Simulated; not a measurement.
Run report: Se, geometry relaxation

The run: geometry relaxation of Se (2 atoms in the cell). Method and program: DFT, PBE, PAW with the program's default frozen-core files, scalar-relativistic, no spin polarisation.

Its volume is 0.50 times that of the source entry. It belongs to a series of runs on one base structure; here: shape and atoms relaxed at 0.5 of the volume.

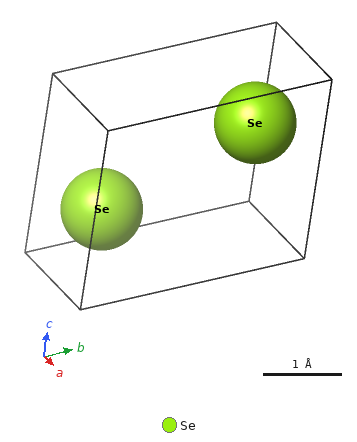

*The starting structure (ball-and-stick view of the reduced cell, seen slightly off an axis).*

Near neighbours in the crystal (not all of them lie inside the picture): Se has 6 Se at 2.25 Å.

## The input
```yaml
crystal:
  lattice:
    - [1.5881186532, -0.9169007319, 2.595805113]
    - [0.0, 1.8338014639, 2.595805113]
    - [-1.5881186532, -0.9169007319, 2.595805113]
  atoms:
    - { symbol: Se, position: [0.2499989885, 0.2499989885, 0.2499989885] }
    - { symbol: Se, position: [-0.2499989885, -0.2499989885, -0.2499989885] }
kpoints:
  mp_grid: { grid: [13, 13, 13] }
scf:
  occupations: { method: fermi_dirac, width: 0.08 }
hamiltonian:
  xc: pbe
  pseudopotentials: { kind: paw }
output:
  forces: true
  stress: true
  write_density: true
  write_potential: true
  elf: true
  volumetric_format: npy
relax:
  f_tol: 0.005
  max_steps: 30
  cell: { stress_tol: 0.53, fix: [volume] }
```

Launch command:
```bash
dft run input.yaml --threads 1 --pin off --max-ram 2048MiB --backend cpu --events-out ev --progress --plain --runs-dir out
```

## The program's output
```
Warning: the atoms were moved onto the symmetric positions of the space group found under crystal.symmetry.tolerance 1.0e-5 (fractional; no operation is sought that the atoms, as they stand in a round, miss by more than twice it, and no atom is moved by as much as it), and the run uses the moved positions. Before a round's move an operation carried an atom to 1.58e-5 Å from where it should land, the largest such distance. Atom 0 (counting from 0) moved farthest, by 7.88e-6 Å; the longest move in fractions of the cell, of whichever atom, is 0.17 of the tolerance, in 1 round. To run the atoms as typed, lower crystal.symmetry.tolerance until the operations that they miss are no longer found, or set crystal.symmetry.detect: false (a key that needs symmetry detection or time reversal refuses this as the deck is read). The positions used, in the order of the run's atom list: position: [0.24999999999999997, 0.24999999999999997, 0.24999999999999997]; position: [-0.24999999999999997, -0.24999999999999997, -0.24999999999999997]; The lattice was moved too: crystal.lattice keeps the space group found at crystal.symmetry.tolerance 1.0e-5 only nearly: the operation that it misses by the most changes a squared length by the fraction 2.31e-11. The run uses the lattice that is a stretch of the typed one, with no rotation, onto the one that keeps every operation to a double's rounding (on a very oblique basis the stretch itself rounds by more); the deck's lattice vector that moved farthest moved by 2.31e-11 Å. To run the lattice as typed, set crystal.symmetry.detect: false, as for the atoms. crystal.lattice made exact, in Å and degrees: [[1.5881186532028124, -0.916900731915043, 2.595805113005887], [0.0, 1.833801463880086, 2.595805112988226], [-1.5881186532028124, -0.916900731915043, 2.595805113005887]]. Pasted over the deck's crystal.lattice, beside positions in fractional coordinates, it runs the same cell (given as lengths and angles, that cell in the form's own orientation, a rigid turn of the misfit's size from the one run here, for which a checkpoint.post_process_only pass over this run's state can be refused: where this run relaxes nothing, give such a pass this deck's own crystal.lattice, as typed; behind a relaxation, as crystal.lattice, the state's own cell, identity.cell in its checkpoint.json), and a matrix so pasted ends this notice, except on a very skew basis of the lattice, where the rounding of the pasted numbers themselves can read as a misfit: the cell is then moved again, and that move is told again. The lattice as run is in this notice's lattice.as_run_ang field (Run.prep()["deck_notices"] in Python, the deck_notice line of an events file, deck_notices of dft run --dry-run=json, or deck_notices in record.json in the deck's checkpoint.write directory).
Engine: dft, x86_64-unknown-linux-gnu
Pseudopotentials: kind: paw
Pseudopotential: Se, paw, valence charge 16, recommended cutoff 420 eV (normal), Se.paw
Functional definition: PBE
  parameter kappa = 0.804
  parameter beta = 0.06672455060314922
  exchange = pbe_x(kappa = kappa, mu = beta*pi^2/3)
  correlation = pbe_c(beta = beta)
Crystal: 2 atoms, lattice volume = 22.679 Å³
Basis set: ecut = 420 eV, 459 PW (Γ), exchange–correlation on 48×48×48 points (8 copies of the dense FFT grid, shifted against one another)
Bands: 20, of which v1, the nominal top of the filled ones, is band 16 counted from 1 (15 counted from 0)
Symmetry: 24 space group operations
Space group: R-3m (ITA 166), of the structure as read, at distance tolerance 2.8e-5 Å
k-points: 231 of 2197
Non-local potential: Se, projectors of the file, l = 0: 2, l = 1: 2, l = 2: 3, l = 3: 1
PAW form: soft (Blöchl's): semilocal exchange-correlation on the pseudo side does not see the compensation charge
PAW one-centre angular grid: Se, 590 points (default); XC on 64 Gauss nodes
Initial density: superposition of atomic densities (neutral atoms: chi_scale 0, normalization atom), corrected by the library's trained network
Initial wavefunctions: pseudopotential atomic-orbital guess
Functional: x = pbe(κ = 0.804, μ = 0.2195149727645171), c = pbe(β = 0.06672455060314922)
SCF iter   1: F=—  HF=-10929.810844 eV  |F-HF|=—  |Δ(HF+E_count)|=         —  Δρ=5.22e-3  dr2=3.33e-3  ethr=1.77e-3  ⟨swp⟩=5.0  Hψ=21928  notcnv=0
preconditioner: auto → Kerker (q_TF=auto, 2.889 Å⁻¹)  [metal: Δε(μ)=0.032 eV  Ē_g=15.638 eV  σ=0.080 eV  W_gap=0.10  n_scr=14 (ndim 8)  ℏωp=27.0 eV  f_vac=0.000  D(μ)=0.73/eV (n_scr^D=0)]
SCF iter   2: F=—  HF=-10929.810788 eV  |F-HF|=—  |Δ(HF+E_count)|=   5.57e-5  Δρ=3.55e-3  dr2=1.93e-3  ethr=1.04e-5  ⟨swp⟩=2.0  Hψ=9725  notcnv=0
SCF iter   3: F=—  HF=-10929.811331 eV  |F-HF|=—  |Δ(HF+E_count)|=   5.43e-4  Δρ=1.75e-3  dr2=5.35e-4  ethr=6.02e-6  ⟨swp⟩=2.3  Hψ=5763  notcnv=0
SCF iter   4: F=—  HF=-10929.811484 eV  |F-HF|=—  |Δ(HF+E_count)|=   1.53e-4  Δρ=2.30e-4  dr2=6.54e-6  ethr=1.67e-6  ⟨swp⟩=2.0  Hψ=6190  notcnv=0
SCF iter   5: F=—  HF=-10929.811484 eV  |F-HF|=—  |Δ(HF+E_count)|=   5.92e-8  Δρ=2.06e-5  dr2=3.88e-8  ethr=2.04e-8  ⟨swp⟩=2.0  Hψ=8438  notcnv=0
SCF iter   6: F=-10929.811484 eV  HF=-10929.811484 eV  |F-HF|=1.86e-10  |Δ(HF+E_count)|=   2.29e-8  Δρ=3.57e-6  dr2=1.33e-9  ethr=1.21e-10  ⟨swp⟩=5.3  Hψ=26148  notcnv=0
SCF 1 converged in 6 iterations: F = -10929.811484 eV  dr2 = 1.33e-9
  greatest PAW one-centre occupation: 1.000 electrons in one spin orbital (limit 2), on the Se atom at site 1 (counted from 0), in its partial waves of l = 2
relax step   1: F+E_penalty+E_count = -10929.81148406 eV  Δ(F+E_penalty+E_count) = +0.000e0 eV  max|allowed force component| = 0.000e0 eV/Å  Δτ_max = 0.0000 Å  P = +195.183 GPa  Ω = 22.679 Å³  fix = [volume]  reactions: volume +195.183 GPa  (6 SCF iters, accepted)
Initial density: handed on by an earlier stage of this run
Initial wavefunctions: pseudopotential atomic-orbital guess (no wavefunctions were taken with the density)
iter 1 solved again at ethr=1.05e-8 eV; its pass at ethr=3.10e-3 eV (dr2=3.34e-6 eV) is discarded
SCF iter   1: F=—  HF=-10929.811484 eV  |F-HF|=—  |Δ(HF+E_count)|=         —  Δρ=3.52e-6  dr2=1.29e-9  ethr=1.05e-8  ⟨swp⟩=3.2  Hψ=35280  notcnv=0
preconditioner: auto → Kerker (q_TF=auto, 2.889 Å⁻¹)  [metal: Δε(μ)=0.032 eV  Ē_g=15.631 eV  σ=0.080 eV  W_gap=0.10  n_scr=14 (ndim 8)  ℏωp=27.0 eV  f_vac=0.000  D(μ)=0.73/eV (n_scr^D=0)]
SCF iter   2: F=-10929.811484 eV  HF=-10929.811484 eV  |F-HF|=5.64e-11  |Δ(HF+E_count)|=   1.85e-7  Δρ=2.25e-6  dr2=5.39e-10  ethr=4.03e-12  ⟨swp⟩=7.9  Hψ=28608  notcnv=0
SCF 2 converged in 2 iterations: F = -10929.811484 eV  dr2 = 5.39e-10
relax step   2: F+E_penalty+E_count = -10929.81148406 eV  Δ(F+E_penalty+E_count) = -1.201e-10 eV  max|allowed force component| = 5.890e-29 eV/Å  Δτ_max = 0.0000 Å  P = +195.183 GPa  Ω = 22.679 Å³  fix = [volume]  reactions: volume +195.183 GPa  stress off target by 1.53e-1 GPa on what of the cell is left free  SCF on the basis re-selected at this cell (its energy is not comparable with the rows above)  (2 SCF iters)
basis re-selected at this cell: Δ(F+E_penalty+E_count) = -1.201e-10 eV, ΔP = -0.000 GPa vs the last step (what re-selecting the basis moved, of the pressure what is left beyond the Pulay correction that the steps carried, after the strain that the cell walked since its last selection, with what the two solves' SCF thresholds leave and, on support functions, any second-order correction that the steps lacked; it is no measure of the basis error at this ecutwfc). This SCF's stress stands 1.53e-1 GPa from its target on what of the cell is left free (relax.cell.stress_tol is 5.30e-1 GPa) and its largest allowed force component is 5.89e-29 eV/Å (relax.f_tol is 5.00e-3 eV/Å): within both
SCF converged after 2 iterations
Free energy (F): -10929.811484 eV
Harris-Foulkes:  -10929.811484 eV  (|F-HF|=5.64e-11)
Internal energy: -10929.796374 eV  (E = F + TS)
E sigma→0 (E₀):  -10929.803929 eV
Entropy (-TS):   -0.015110 eV (-7.555 meV/atom)
Fermi energy:    25.782486 eV
--- Per-component energies (eV) ---
  E_band       = -315.933960
  E_kinetic    = 270.734364
  E_local      = -3004.465971  (includes V_loc(G=0)·N_el)
  E_nonlocal   = -1184.935386
  E_hartree    = 1691.137263
  E_xc         = -222.359627
  E_vxc        = -215.008860  (∫ρ·V_xc dr)
  E_paw        = -3824.433008  (= ΣΔE_a)
  E_vpaw       = 435.467114  (= ΣTr[D̂ρ^β])
  E_aug_tail   = -0.001156  (compensation charges beyond the density's cutoff)
  E_ewald      = -4655.472852
  E_smearing   = -0.015110  (= −TS)
  E_closure    = 0.000000  (closes the sum)
  Σ components = -10929.811484   (vs F -10929.811484, Δ=0.00e0)
--- Forces (eV/Å), atoms counted from 1 ---
  atom   1  Se     0.00000000     0.00000000     0.00000000
  atom   2  Se     0.00000000     0.00000000    -0.00000000
  max |Σ_I F_I| component: 1.68e-29 eV/Å
--- Stress (GPa, compression-positive) ---
      195.106459      -0.000000       0.000000
        0.000000     195.106459       0.000000
        0.000000       0.000000     195.335605
  P = ⅓ Tr σ = 195.1828 GPa (1951.828 kbar)
--- Band table (eV; the first three rows and the last of 231) ---
  k-point 0: bands = ["-25.1299", "-25.1299", "-24.9904", "-24.9900", "-24.9900", "-24.8229", "-24.8226", "-24.8226", "-24.7173", "-24.7173", "0.7999", "19.1505", "19.1724", "19.1724", "20.4482", "28.3237", "28.3465", "28.3465", "28.5674", "28.5674"]
  k-point 1: bands = ["-25.1240", "-25.1240", "-24.9878", "-24.9875", "-24.9872", "-24.8250", "-24.8249", "-24.8247", "-24.7234", "-24.7234", "0.9275", "17.5408", "19.1434", "19.1623", "21.6980", "27.6175", "27.6212", "28.2508", "28.3488", "28.5955"]
  k-point 2: bands = ["-25.1069", "-25.1069", "-24.9804", "-24.9797", "-24.9793", "-24.8316", "-24.8313", "-24.8311", "-24.7415", "-24.7415", "1.3102", "15.2803", "19.1381", "19.1558", "22.7667", "26.0072", "26.0082", "27.4695", "28.8141", "29.3791"]
  k-point 230: bands = ["-24.9652", "-24.9493", "-24.9149", "-24.9149", "-24.9112", "-24.9050", "-24.8933", "-24.8921", "-24.8889", "-24.8852", "5.9604", "6.4918", "18.4087", "19.3712", "20.9015", "21.9179", "24.6891", "25.3790", "35.6092", "36.0516"]
--- Relaxed structure (1 steps of the walk, 1 accepted, 1 SCFs on fresh bases) ---
  F+E_penalty+E_count = -10929.81148406 eV   max|allowed force component| = 5.890e-29 eV/Å   (the final SCF, on the basis selected at the relaxed cell)
  cell:  # Å, volume = 22.6792 Å³
    - [1.5881186532028124, -0.916900731915043, 2.595805113005887]
    - [0.0, 1.833801463880086, 2.595805112988226]
    - [-1.5881186532028124, -0.916900731915043, 2.595805113005887]
  atoms:
    - { symbol: Se, position: [0.24999999999999992, 0.24999999999999992, 0.24999999999999992] }
    - { symbol: Se, position: [-0.24999999999999992, -0.24999999999999992, -0.24999999999999992] }
```

## File rho_z.tsv
```
# z_ang	rho[e/angstrom^3]
# format = dft-planar-average/11
# lattice	1.588118653	-0.916900732	2.595805113
# lattice	0.000000000	1.833801464	2.595805113
# lattice	-1.588118653	-0.916900732	2.595805113
# sites	2
# site	34	0.000000000	0.000000000	1.946853835
# site	34	0.000000000	-0.000000000	-1.946853835
0.000000	7.180438e-1
0.132426	7.759122e-1
0.264851	9.623857e-1
0.397277	1.296801e0
0.529702	1.744933e0
0.662128	2.160232e0
0.794553	2.333209e0
0.926979	2.160232e0
1.059404	1.744933e0
1.191830	1.296801e0
1.324255	9.623857e-1
1.456681	7.759122e-1
1.589106	7.180438e-1
1.721532	7.759122e-1
1.853957	9.623857e-1
1.986383	1.296801e0
2.118808	1.744933e0
2.251234	2.160232e0
2.383659	2.333209e0
2.516085	2.160232e0
2.648510	1.744933e0
2.780936	1.296801e0
2.913361	9.623857e-1
3.045787	7.759122e-1
```

## Trajectory as extended XYZ (Å, eV, eV/Å), 2 frames, from step=1 to step=2
```
2
Lattice="1.5881 -0.9169 2.5958 0.0000 1.8338 2.5958 -1.5881 -0.9169 2.5958" Properties=species:S:1:pos:R:3:forces:R:3 step=1 energy=-10929.81148 pressure_GPa=195.18
Se    0.0000    0.0000    1.9469    0.0000   0.0000   0.0000
Se    0.0000    0.0000   -1.9469    0.0000   0.0000   0.0000
2
Lattice="1.5881 -0.9169 2.5958 0.0000 1.8338 2.5958 -1.5881 -0.9169 2.5958" Properties=species:S:1:pos:R:3:forces:R:3 step=2 energy=-10929.81148 pressure_GPa=195.18
Se    0.0000    0.0000    1.9469    0.0000   0.0000   0.0000
Se    0.0000    0.0000   -1.9469    0.0000   0.0000   0.0000
```

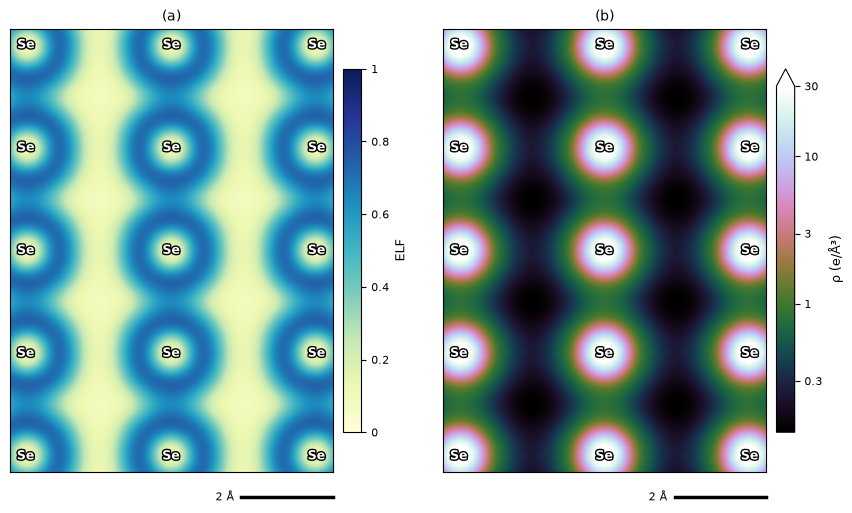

*(a) electron localisation function; (b) valence electron density on the (11̄0) plane of the calculation cell.*

Away from the nuclei the density in this plane falls to 0.13 e/Å³ at its lowest. In a PAW calculation such maps are meaningful between the atoms, not at the nuclei.

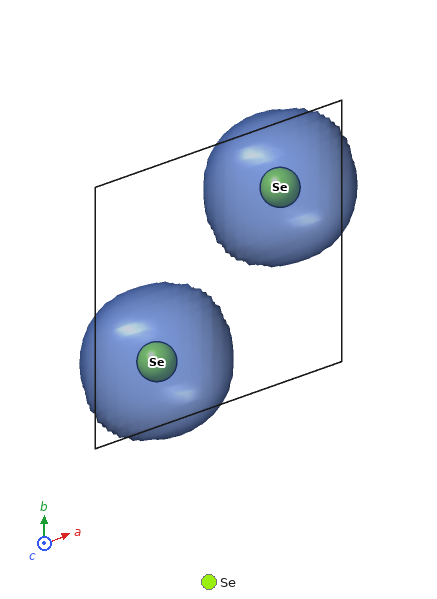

*Isosurface of the valence charge density (pseudo) at 1 e/Å³ (blue), seen along the c axis. Sticks mark near contacts. The outline is the calculation cell.*

At this value the density breaks into separate islands; it holds about 75 % of the electrons treated as valence. It is pinched off along the Se–Se (2.25 Å) contacts. On the grid the lowest density along these lines, outside the cores, is 0.83 e/Å³ (Se–Se, 2.25 Å).

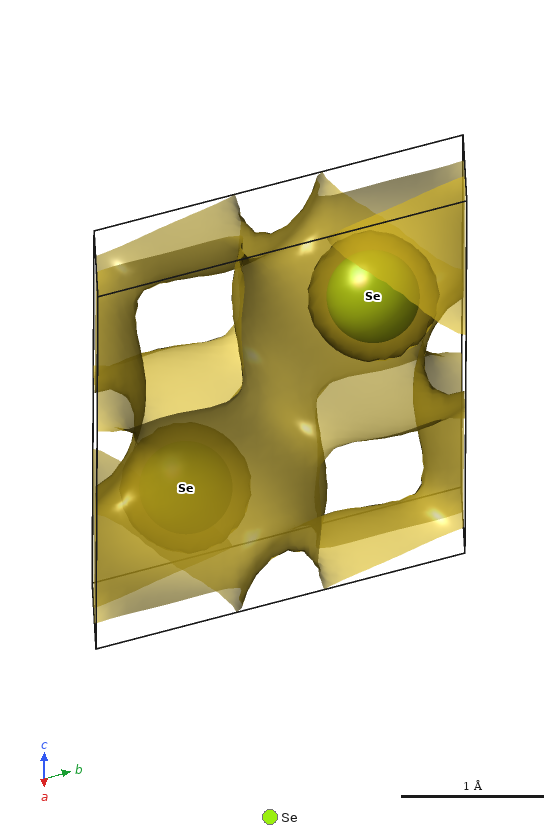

*Isosurface of the ELF at 0.55 (yellow), seen at an oblique angle. Core shells and regions of very low density are left out. Sticks mark near contacts. The outline is the calculation cell.*

## Key numbers

```csv
quantity,value
outcome,converged
space group (tolerance 0.01 Å),Pm-3m (221)
electrons treated,32
free energy,−10929.8115 eV
Fermi energy,25.782 eV
pressure,195.18 GPa
final volume,22.68 Å³
largest force (length of the vector) at the end,under 0.001 eV/Å
final cell,"a = 3.178 Å, b = 3.178 Å, c = 3.178 Å, α = 59.96°, β = 59.96°, γ = 59.96°"
hardware,"1 thread of Intel Xeon (Sapphire Rapids), 64 GiB of memory available, shared host"
wall time,8.4 s
peak memory,0.44 GiB
```

## Notes

The program warns: the structure was made exactly symmetric. The cell is under a pressure of 195 GPa at this level, so it is not at its equilibrium volume.
